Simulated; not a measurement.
# Bands of MoSi₂P₄ monolayer along high-symmetry lines

MoSi₂P₄ monolayer, a = 3.415 Å in the plane. The plot shows bands computed with PBE (a plane-wave cutoff of 420 eV and 18 × 18 × 1 k-points). Zero is the top of the valence band.

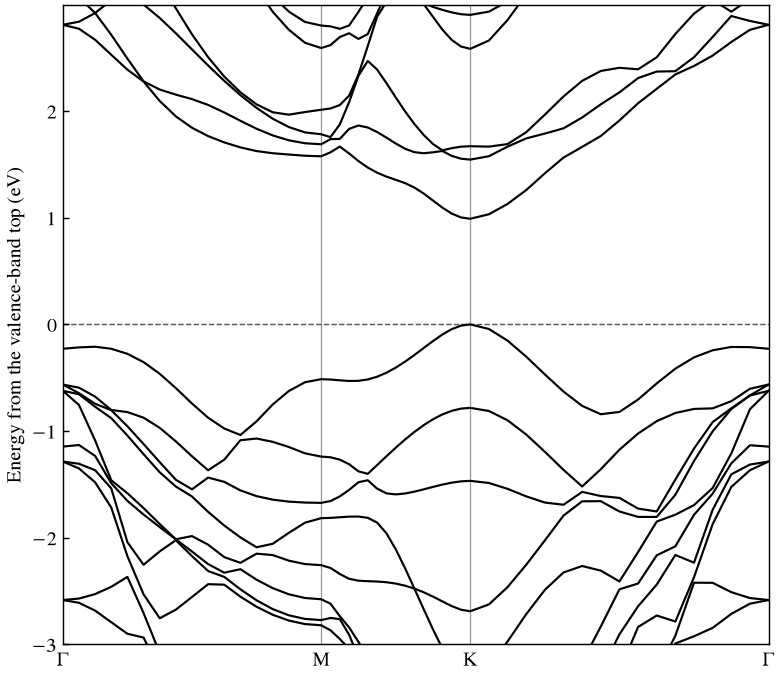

## Read from the plot

1. Where on the path is the highest filled state?
2. Where is the bottom of the conduction band?
3. Is the gap on this path direct, and how large is it?

## Answers

1. At K.
2. At K.
3. Direct, 0.99 eV.

PBE as a rule gives too small a gap, so the measured one is probably larger. The run leaves out spin–orbit coupling, which splits some of these bands by up to a few tenths of an eV.

Measured cost: 27 s on 2 threads of Arm Neoverse V2, shared host (SCF, bands and DOS, PBE-D3(BJ), Si2MoP4, 7 atoms, k-mesh 18×18×1, cutoff 420 eV).
